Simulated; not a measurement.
## Run report: HoBe2Pb3Cl4, density-of-states calculation

The run: density-of-states calculation of HoBe2Pb3Cl4 (interface cell, 10 atoms in the cell). Method and program: DFT with PBE, PAW plane waves, no spin polarisation.

The structure is a generated stack of layers. Figures and captions count atoms from 1; the log counts them from 0 in places.

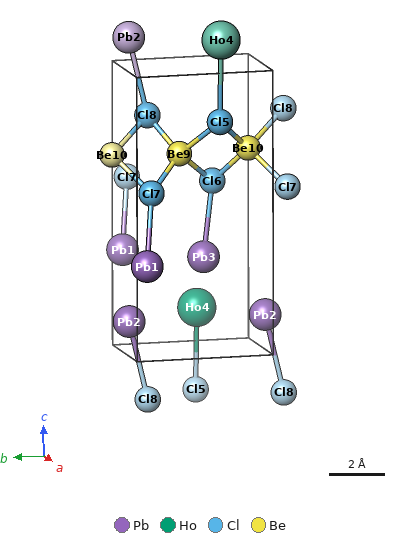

The structure (ball-and-stick view of the cell of the calculation, seen slightly off an axis; neighbours outside the cell are drawn fainter; atoms are numbered from 1 in the order of the input).

**Input file**
```yaml
crystal:
  lattice:
    - [5.207743, 0.002531, -0.021199]
    - [-0.002516, -5.062932, -0.076705]
    - [-0.042754, 0.155592, 10.483364]
  atoms:
    - { symbol: Pb, position: [0.039764, 0.932624, 0.335902] }
    - { symbol: Pb, position: [0.521161, 0.972395, 0.11262] }
    - { symbol: Pb, position: [0.527865, 0.425619, 0.327392] }
    - { symbol: Ho, position: [0.048603, 0.388977, 0.119864] }
    - { symbol: Cl, position: [0.896187, 0.370598, 0.822072] }
    - { symbol: Cl, position: [0.493562, 0.354434, 0.591483] }
    - { symbol: Cl, position: [0.871966, 0.870269, 0.581138] }
    - { symbol: Cl, position: [0.484267, 0.82948, 0.832834] }
    - { symbol: Be, position: [0.693639, 0.632566, 0.705286] }
    - { symbol: Be, position: [0.692278, 0.127121, 0.712942] }
kpoints:
  mp_grid: { grid: [4, 4, 2], shift: [0.5, 0.5, 0.0] }
magnetization:
  spin_polarized: false
scf:
  occupations: { method: fermi_dirac }
  lower_state_search: "off"
  max_iter: 200
hamiltonian:
  pseudopotentials: { kind: paw }
  xc: pbe
basis:
  ecutwfc: 420
  fft_grid_basis: typed
output:
  forces: true
  stress: true
  eigenvalues: true
  bader: true
  populations: true
  elf: true
  write_potential: true
  volumetric_format: npy
  dos:
    e_range: [-12, 8]
    de: 0.05
    projected: { site_lists: { Be: [Be], Cl: [Cl], Ho: [Ho], Pb: [Pb] } }
checkpoint:
  read: saved_state
```

Hardware: 1 thread of an Arm (aarch64) CPU, shared host.

**Log**
```
Warning: checkpoint.read: basis.xc_grid differs: saved 1, current 2 (points along each axis for each point of the dense box; where the key is left out runs that use forces, runs that use the stress, dielectric runs by a finite field, finite-displacement phonons, runs of phonons.displacement_patterns under a GGA or a meta-GGA, phonons by method: dfpt, dielectric runs by the response, runs on support functions, runs on PAW files under a meta-GGA or a hybrid on one, runs at kind: all_electron or under a hybrid on a GGA, runs under a text's formulas of a gradient, and runs on PAW files that evaluate rPW86 or Becke's exchange or LYP's correlation can take a finer level, which can go by the root key accuracy; a number is taken as typed: the saved number, typed, holds this deck to the state's level, where the deck is accepted there); the SCF iterates at this deck's level from the saved density; a trajectory continued from that state goes on on another energy surface; basis.xc_grid: 1, typed and accepted, keeps it on the saved one
Ho: projections on atomic orbitals take those of the free atom [Kr 4d10] 4f11 5s2 5p6 5d0 6s2, of charge +0.00 (hamiltonian.pseudopotentials.projection_atoms); the dataset's partial waves leave at most 4.5e-4 of an orbital's norm unspanned inside its sphere
Engine: dft, aarch64-unknown-linux-gnu
Pseudopotentials: kind: paw
Pseudopotential: Pb, paw, valence charge 14, recommended cutoff 420 eV (normal), Pb.paw
Pseudopotential: Ho, paw, valence charge 21, recommended cutoff 420 eV (normal), Ho.paw
Pseudopotential: Cl, paw, valence charge 7, recommended cutoff 420 eV (normal), Cl.paw
Pseudopotential: Be, paw, valence charge 2, recommended cutoff 420 eV (normal), Be.paw
Functional definition: PBE
  parameter kappa = 0.804
  parameter beta = 0.06672455060314922
  exchange = pbe_x(kappa = kappa, mu = beta*pi^2/3)
  correlation = pbe_c(beta = beta)
Crystal: 10 atoms, lattice volume = 276.342 Å³
Basis set: ecut = 420 eV, 5429 PW (Γ), exchange–correlation on 72×72×144 points (8 copies of the dense FFT grid, shifted against one another)
Bands: 58, of which v1, the nominal top of the filled ones, is band 48 counted from 1 (47 counted from 0)
Symmetry: 1 space group operations
Space group: P1 (ITA 1), of the structure as read, at distance tolerance 6.5e-5 Å
k-points: 16 of 32 (time reversal used)
Non-local potential: Pb, projectors of the file, l = 0: 2, l = 1: 2, l = 2: 2, l = 3: 2
Non-local potential: Ho, projectors of the file, l = 0: 3, l = 1: 2, l = 2: 2, l = 3: 3
Non-local potential: Cl, projectors of the file, l = 0: 2, l = 1: 2, l = 2: 2
Non-local potential: Be, projectors of the file, l = 0: 2, l = 1: 2, l = 2: 1
PAW form: soft (Blöchl's): semilocal exchange-correlation on the pseudo side does not see the compensation charge
PAW one-centre angular grid: Pb, 590 points (default); XC on 64 Gauss nodes
PAW one-centre angular grid: Ho, 590 points (default); XC on 64 Gauss nodes
PAW one-centre angular grid: Cl, 110 points (default); XC on 64 Gauss nodes
PAW one-centre angular grid: Be, 110 points (default); XC on 64 Gauss nodes
Initial density: read from a saved state, or passed on in memory by an earlier SCF of this step, an earlier step, the calling program or the single point that the run made first
Initial wavefunctions: pseudopotential atomic-orbital guess
Functional: x = pbe(κ = 0.804, μ = 0.2195149727645171), c = pbe(β = 0.06672455060314922)
iter 1 solved again at ethr=1.02e-5 eV; its pass at ethr=3.10e-3 eV (dr2=9.70e-3 eV) is discarded
SCF iter   1: F=—  HF=-51545.956983 eV  |F-HF|=—  |Δ(HF+E_count)|=         —  Δρ=9.34e-4  dr2=5.38e-3  ethr=1.02e-5  ⟨swp⟩=2.3  Hψ=6088  notcnv=0
preconditioner: auto → LDOS  [metal: Δε(μ)=0.202 eV  Ē_g=12.528 eV  σ=0.100 eV  W_gap=0.42  n_scr=54 (ndim 8)  ℏωp=21.5 eV  f_vac=0.090  D(μ)=24.08/eV (n_scr^D=296)  β→1.0]
SCF iter   2: F=—  HF=-51545.961990 eV  |F-HF|=—  |Δ(HF+E_count)|=   5.01e-3  Δρ=3.87e-3  dr2=1.69e-2  ethr=5.66e-6  ⟨swp⟩=2.0  Hψ=1736  notcnv=0  recentre
SCF iter   3: F=—  HF=-51545.958867 eV  |F-HF|=—  |Δ(HF+E_count)|=   3.12e-3  Δρ=2.43e-3  dr2=7.01e-3  ethr=5.66e-6  ⟨swp⟩=2.1  Hψ=1716  notcnv=0
SCF iter   4: F=—  HF=-51545.958555 eV  |F-HF|=—  |Δ(HF+E_count)|=   3.12e-4  Δρ=5.57e-4  dr2=1.56e-3  ethr=5.66e-6  ⟨swp⟩=1.0  Hψ=928  notcnv=0
SCF iter   5: F=—  HF=-51545.959339 eV  |F-HF|=—  |Δ(HF+E_count)|=   7.84e-4  Δρ=6.50e-4  dr2=3.41e-4  ethr=1.65e-6  ⟨swp⟩=2.0  Hψ=1062  notcnv=0
SCF iter   6: F=—  HF=-51545.959277 eV  |F-HF|=—  |Δ(HF+E_count)|=   6.21e-5  Δρ=1.33e-4  dr2=2.75e-5  ethr=3.59e-7  ⟨swp⟩=1.0  Hψ=928  notcnv=0
SCF iter   7: F=—  HF=-51545.959433 eV  |F-HF|=—  |Δ(HF+E_count)|=   1.56e-4  Δρ=4.59e-5  dr2=4.89e-6  ethr=2.90e-8  ⟨swp⟩=2.1  Hψ=1450  notcnv=0
SCF iter   8: F=—  HF=-51545.959436 eV  |F-HF|=—  |Δ(HF+E_count)|=   3.43e-6  Δρ=1.17e-4  dr2=1.13e-5  ethr=5.14e-9  ⟨swp⟩=2.3  Hψ=1477  notcnv=0  recentre
SCF iter   9: F=—  HF=-51545.959435 eV  |F-HF|=—  |Δ(HF+E_count)|=   1.71e-6  Δρ=2.41e-5  dr2=1.30e-6  ethr=5.14e-9  ⟨swp⟩=1.0  Hψ=928  notcnv=0
SCF iter  10: F=—  HF=-51545.959436 eV  |F-HF|=—  |Δ(HF+E_count)|=   1.00e-6  Δρ=1.54e-5  dr2=6.91e-7  ethr=1.37e-9  ⟨swp⟩=1.2  Hψ=1121  notcnv=0
SCF iter  11: F=—  HF=-51545.959436 eV  |F-HF|=—  |Δ(HF+E_count)|=   4.25e-7  Δρ=2.72e-5  dr2=1.04e-6  ethr=7.28e-10  ⟨swp⟩=2.0  Hψ=1011  notcnv=0  recentre
SCF iter  12: F=—  HF=-51545.959436 eV  |F-HF|=—  |Δ(HF+E_count)|=   2.51e-8  Δρ=2.31e-5  dr2=5.97e-7  ethr=7.28e-10  ⟨swp⟩=1.0  Hψ=928  notcnv=0
SCF iter  13: F=—  HF=-51545.959436 eV  |F-HF|=—  |Δ(HF+E_count)|=   6.64e-8  Δρ=8.39e-6  dr2=1.84e-7  ethr=6.28e-10  ⟨swp⟩=1.0  Hψ=928  notcnv=0
SCF iter  14: F=-51545.959436 eV  HF=-51545.959436 eV  |F-HF|=3.40e-8  |Δ(HF+E_count)|=   3.40e-9  Δρ=3.59e-6  dr2=4.54e-8  ethr=1.05e-10  ⟨swp⟩=9.6  Hψ=6965  notcnv=0
SCF 1 converged in 14 iterations: F = -51545.959436 eV  dr2 = 4.54e-8
  greatest PAW one-centre occupation: 0.999 electrons in one spin orbital (limit 2), on the Ho atom at site 3 (counted from 0), in its partial waves of l = 0
```

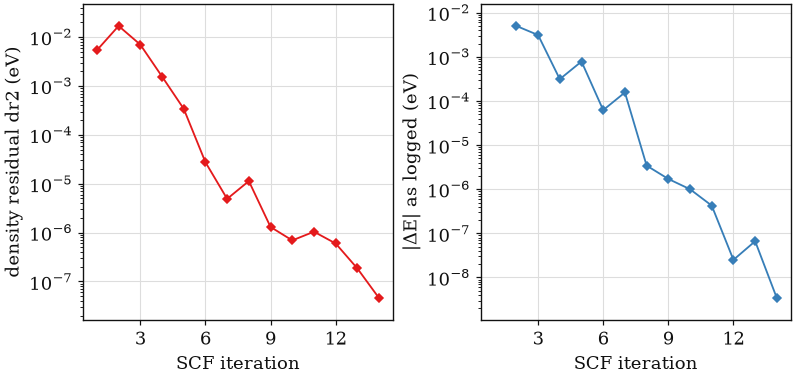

Convergence of the self-consistent field: density residual dr2 and size of the energy change against the SCF iteration. The residual falls unevenly and jumps up by a factor of two or more 2 times on the way down.

```
SCF converged after 14 iterations
Free energy (F): -51545.959436 eV
Harris-Foulkes:  -51545.959436 eV  (|F-HF|=3.40e-8)
Internal energy: -51545.206440 eV  (E = F + TS)
E sigma→0 (E₀):  -51545.582938 eV
Entropy (-TS):   -0.752996 eV (-75.300 meV/atom)
Fermi energy:    7.524428 eV
--- Per-component energies (eV) ---
  E_band       = -399.538463
  E_kinetic    = 1915.400186
  E_local      = -11261.439126  (includes V_loc(G=0)·N_el)
  E_nonlocal   = 1828.701197
  E_hartree    = 4747.009778
  E_xc         = -1318.284229
  E_vxc        = -1141.901937  (∫ρ·V_xc dr)
  E_paw        = -40993.780190  (= ΣΔE_a)
  E_vpaw       = -1234.299592  (= ΣTr[D̂ρ^β])
  E_aug_tail   = 0.000542  (compensation charges beyond the density's cutoff)
  E_ewald      = -6462.814598
  E_smearing   = -0.752996  (= −TS)
  E_closure    = -0.000000  (closes the sum)
  Σ components = -51545.959436   (vs F -51545.959436, Δ=0.00e0)
--- Forces (eV/Å), atoms counted from 1 ---
  atom   1  Pb     0.45116146     0.04431580    -1.82241995
  atom   2  Pb     0.31227864     0.46542000     0.78295257
  atom   3  Pb     0.25760990    -0.60850990    -1.34959331
  atom   4  Ho    -0.40666744    -0.52664388     0.20185308
  atom   5  Cl     0.43246714    -0.05006488    -0.13516610
  atom   6  Cl    -0.13984698     0.05920843     1.89181925
  atom   7  Cl    -0.39750425     0.23878320     2.26942290
  atom   8  Cl     0.20316491    -0.76162769    -1.51071266
  atom   9  Be    -0.26027984     0.36951763    -0.10094788
  atom  10  Be    -0.45234651     0.76957299    -0.22714234
  max |Σ_I F_I| component: 6.56e-5 eV/Å
--- Stress (GPa, compression-positive) ---
       -0.404160       0.688401      -0.520934
        0.688403       0.305374      -0.491570
       -0.520934      -0.491569       5.795903
  P = ⅓ Tr σ = 1.8990 GPa (18.990 kbar)
--- Band table (eV; the first three rows and the last of 16) ---
  k-point 0: bands = ["-39.3650", "-14.8897", "-14.7865", "-14.7785", "-11.8461", "-11.2592", "-10.9151", "-10.7055", "-9.5075", "-9.5014", "-9.4850", "-9.4704", "-9.4269", "-9.4120", "-9.3691", "-9.3650", "-9.3001", "-9.2193", "-9.1355", "-9.1080", "-9.0793", "-9.0632", "-9.0353", "-2.7925", "-1.4908", "-1.3075", "-0.9432", "-0.6409", "-0.3516", "0.0503", "0.3854", "0.6952", "0.9658", "1.2411", "1.5698", "1.7095", "1.9970", "2.2710", "5.3095", "6.2549", "6.6061", "7.2004", "7.2626", "7.3768", "7.3826", "7.3991", "7.4071", "7.4293", "7.4959", "7.7344", "8.4685", "8.6374", "9.0795", "9.2681", "9.5905", "9.7485", "10.1922", "10.3602"]
  k-point 1: bands = ["-39.3650", "-14.8897", "-14.7865", "-14.7785", "-11.8454", "-11.2601", "-10.9149", "-10.7055", "-9.5078", "-9.5033", "-9.4865", "-9.4696", "-9.4269", "-9.4112", "-9.3690", "-9.3652", "-9.3002", "-9.2192", "-9.1334", "-9.1081", "-9.0793", "-9.0630", "-9.0352", "-2.6951", "-1.7505", "-1.4184", "-0.9477", "-0.4859", "-0.1320", "0.1663", "0.3435", "0.6740", "0.9281", "1.3804", "1.4564", "1.6649", "1.9899", "2.1208", "5.2757", "6.2604", "6.7380", "7.1792", "7.2928", "7.3795", "7.3813", "7.3960", "7.4051", "7.4367", "7.4793", "7.8802", "8.3329", "8.7838", "9.0332", "9.2991", "9.5964", "9.8488", "10.1418", "10.2175"]
  k-point 2: bands = ["-39.3649", "-14.8892", "-14.7915", "-14.7810", "-11.6855", "-11.2943", "-11.0200", "-10.7457", "-9.5021", "-9.4845", "-9.4604", "-9.4366", "-9.4221", "-9.3891", "-9.3773", "-9.3647", "-9.3275", "-9.2805", "-9.1407", "-9.1047", "-9.0897", "-9.0665", "-9.0312", "-2.3458", "-1.7699", "-1.2477", "-0.8508", "-0.6989", "-0.5004", "-0.0714", "0.2732", "0.7427", "1.0219", "1.2316", "1.3779", "1.6925", "2.0715", "2.1270", "5.3731", "5.8780", "6.5899", "6.8905", "7.3154", "7.3612", "7.3823", "7.3905", "7.4004", "7.4089", "7.4184", "7.8725", "8.1933", "8.9020", "9.0440", "9.7382", "9.9289", "10.1639", "10.4325", "10.6077"]
  k-point 15: bands = ["-39.3650", "-14.8891", "-14.7911", "-14.7798", "-11.7996", "-11.2519", "-10.9397", "-10.7371", "-9.4967", "-9.4774", "-9.4692", "-9.4483", "-9.4167", "-9.3968", "-9.3801", "-9.3691", "-9.3199", "-9.2796", "-9.1339", "-9.1179", "-9.0769", "-9.0622", "-9.0335", "-2.2607", "-1.7923", "-1.4904", "-0.9168", "-0.5485", "-0.3054", "0.0389", "0.1861", "0.7009", "0.8623", "1.3670", "1.4385", "1.6527", "1.7691", "2.0922", "5.2585", "6.0091", "6.6615", "7.1740", "7.3437", "7.3650", "7.3808", "7.3957", "7.4005", "7.4179", "7.4904", "7.9220", "8.4102", "8.6568", "9.1210", "9.4806", "9.9681", "10.1337", "10.2101", "10.5727"]
--- Löwdin populations: 10 sites ---
  site symbol       q [e]
     0     Pb     13.9982
     1     Pb     14.2026
     2     Pb     14.0182
     3     Ho     20.8846
     4     Cl      7.4878
     5     Cl      7.4722
     6     Cl      7.4567
     7     Cl      7.4949
     8     Be      0.5465
     9     Be      0.5505
  spilling = 0.009345 (of n_electrons = 95.000000)
--- Bader charges: 10 sites ---
  site symbol  charge [e]  shift [e]
     0     Pb     -0.1409     0.0000
     1     Pb     -0.6067     0.0000
     2     Pb     -0.1719     0.0000
     3     Ho      1.1647     0.0000
     4     Cl     -0.9021     0.0000
     5     Cl     -0.8789     0.0000
     6     Cl     -0.9034     0.0000
     7     Cl     -0.8973     0.0000
     8     Be      1.6697     0.0000
     9     Be      1.6667     0.0000
  estimated error of the sums over rays = 6.3e-4 e
```

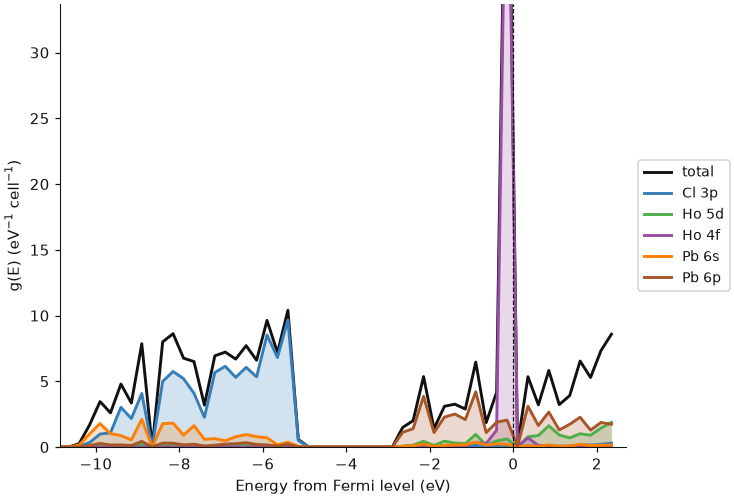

Density of states (projected on Löwdin-orthogonalised atomic shells), with energies from the Fermi level.

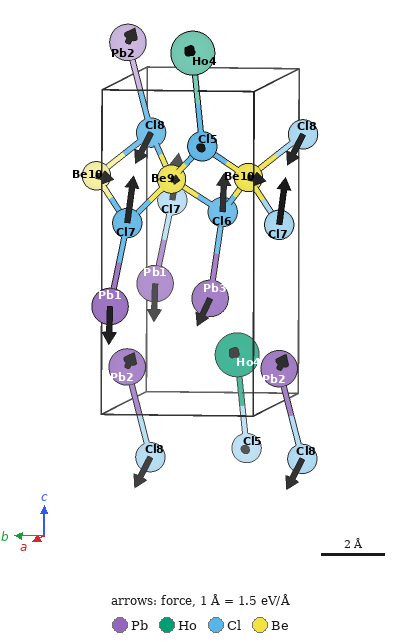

Forces on the atoms as black arrows (ball-and-stick view of the cell of the calculation, seen slightly off an axis; neighbours outside the cell are drawn fainter; atoms are numbered from 1 in the order of the input). The largest act on Cl7 (2.32 eV/Å); Cl6 (1.90 eV/Å); Pb1 (1.88 eV/Å); Cl8 (1.70 eV/Å), among others. The geometry is not a stationary point of this energy.

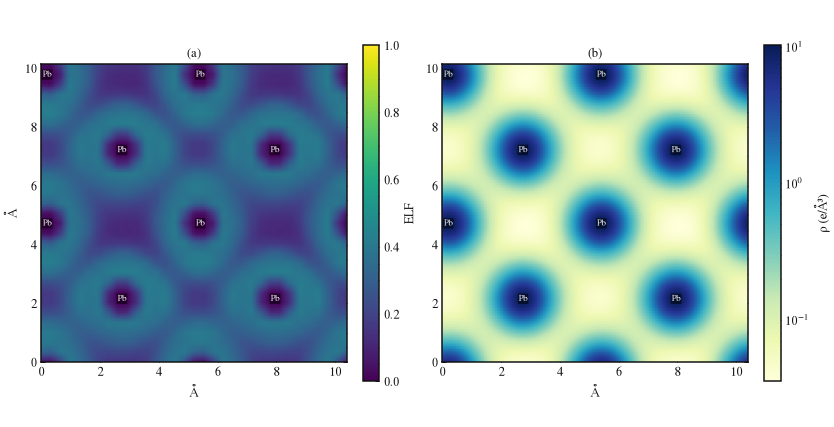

(a) electron localisation function; (b) valence pseudo-density on the plane of lattice vectors 1 and 2 of the input at fractional height 0.336 along vector 3, 2 × 2 cells, interpolated from points about 0.3 Å apart. The plane passes within 0.2 Å of Pb sites. The density in this plane falls to 0.036 e/Å³ at its lowest. The fields are smooth PAW fields, not the true ones close to the nuclei.

**Summary**

```tsv
quantity	value
outcome	converged
electrons treated	95
free energy	−51545.9594 eV
Fermi energy	7.524 eV
largest force (length of the vector)	2.316 eV/Å
wall time	2.4 min
peak memory	0.56 GiB
```

The f shell of Ho is treated without spin polarisation, U or a localised state, so a metallic result may be an artefact of the set-up. Spin–orbit coupling is left out, which matters for Pb.
